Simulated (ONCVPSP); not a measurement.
Gallium, optimised norm-conserving Vanderbilt (ONCV), made with ONCVPSP 4.0.1 (LDA (Perdew-Zunger), scalar-relativistic). Core [Ar], reference 3d10 4s2 4p0.5 (charge +0.5). Waves: 4s: rc 1.80 bohr, ncon 4, nbas 7, qcut 3.9 1/bohr, 2 projectors, debl 1.2 Ha; 4p: rc 2.60 bohr, ncon 3, nbas 6, qcut 3.3 1/bohr, 2 projectors, debl 1 Ha; 3d: rc 1.30 bohr, ncon 4, nbas 9, qcut 10.2 1/bohr, 2 projectors, debl 3.4 Ha. Local part: polynomial inside 1.00 bohr (lpopt 1, dvloc0 6 Ha). Core correction: Teter function, fcfact 5.5, rcfact 1.65.

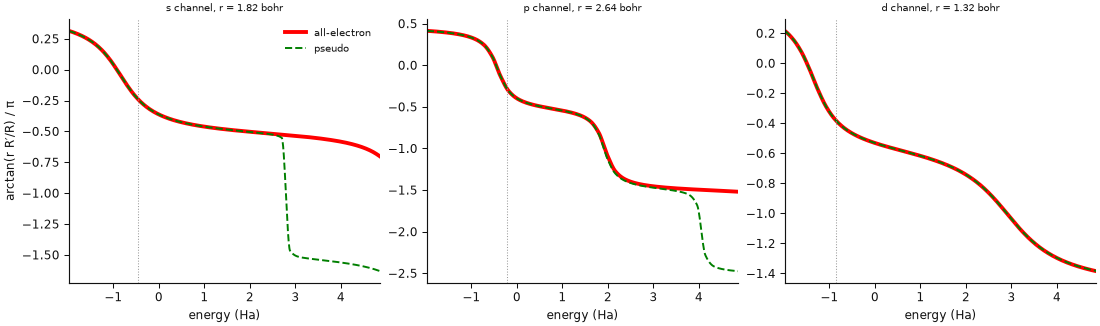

Unwrapped phase arctan(r R′/R) in units of π against energy, all-electron (solid) and pseudo (dashed); the pseudo phase is matched to the all-electron one at the reference energy. Here R(r) is the radial function. A near-vertical step is a level narrower than the spacing of the points behind the curves. The dotted line marks the reference energy of the channel.

**How far from the reference energy is each channel transferable, at a tolerance of 0.05 rad?**

s: up to about 2.6 Ha; p: up to about 1.8 Ha; d: over the whole range drawn.

**Is there a sign of a ghost state?**

Going away from the reference energies, the phases part by more than π/2 in: s at about 2.8 Ha (above its reference energy, pseudo phase lower, at the flagged ghost); p at about 4.1 Ha (above its reference energy, pseudo phase lower). Such a step is either a state that only one of the two atoms has or an ordinary level shifted in energy. The separate test gives: no bound ghost flagged; GHOST(+) flagged for s at 73.3 eV.

Run time: the ONCVPSP run behind this took 3.3 s of wall time on one thread (processor not recorded).
